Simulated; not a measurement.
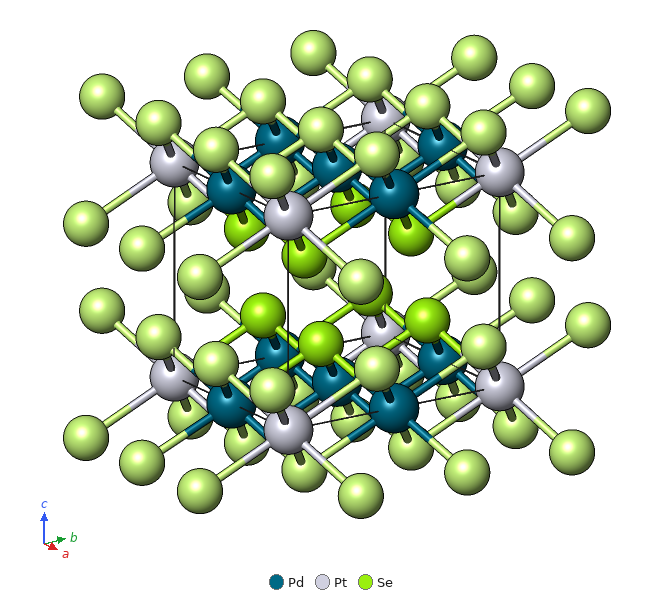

Ball-and-stick representation of a periodic structure, projected slightly off an axis. Lines trace the edges of the conventional unit cell. Bonded atoms from the next cells complete the picture, in fainter colours.

Pd₃PtSe₈, space group P-3m1 (No. 164), a = 7.601 Å, b = 7.601 Å, c = 5.008 Å, α = 90.00°, β = 90.00°, γ = 120.00°. The structure comes from a structure type filled with these elements by a generator (whether the compound takes this form wasn't checked). Earlier steps of the study may have refined or changed the cell and positions. It went into a calculation with the program.

This one geometry was computed with an electronic-structure code (DFT, plane waves, PAW) at three levels of theory: PBE, PBEsol and r2SCAN.

Question: Which level gives the highest pressure at this volume, and what does that say about its equilibrium volume?

Answer: Highest: PBE (0.0 GPa), which points to the largest equilibrium volume. Lowest, with the smallest volume: PBEsol (-4.8 GPa). Levels within 0.5 GPa of each other can't be told apart.

Question: How does the band gap change with the level of theory?

Answer: All levels give a metal.

Question: Collect the results in a table.

Answer:
| level | cutoff (eV) | k-mesh of the run's cell | gap (eV) | pressure (GPa) |
| --- | --- | --- | --- | --- |
| PBE | 420 | 6×6×8 | metal | 0.0 |
| PBEsol | 420 | 6×6×8 | metal | -4.8 |
| r2SCAN | 500 | 6×6×8 | metal | -2.0 |

Gaps are taken on the k-mesh, the band path or extra points of each run.

Wall time of the runs with 12 atoms in the input: PBE single point, 7 min; PBEsol single point, 7.3 min; r2SCAN single point, 12 min. They ran on one thread of AMD EPYC (Zen 3). Launch command: `dft run input.yaml --threads 1 --pin off --max-ram 2560MiB --backend cpu --events-out ev --progress --plain --runs-dir out`. This isn't a like-for-like benchmark. The hosts were shared, and the program was a development build.
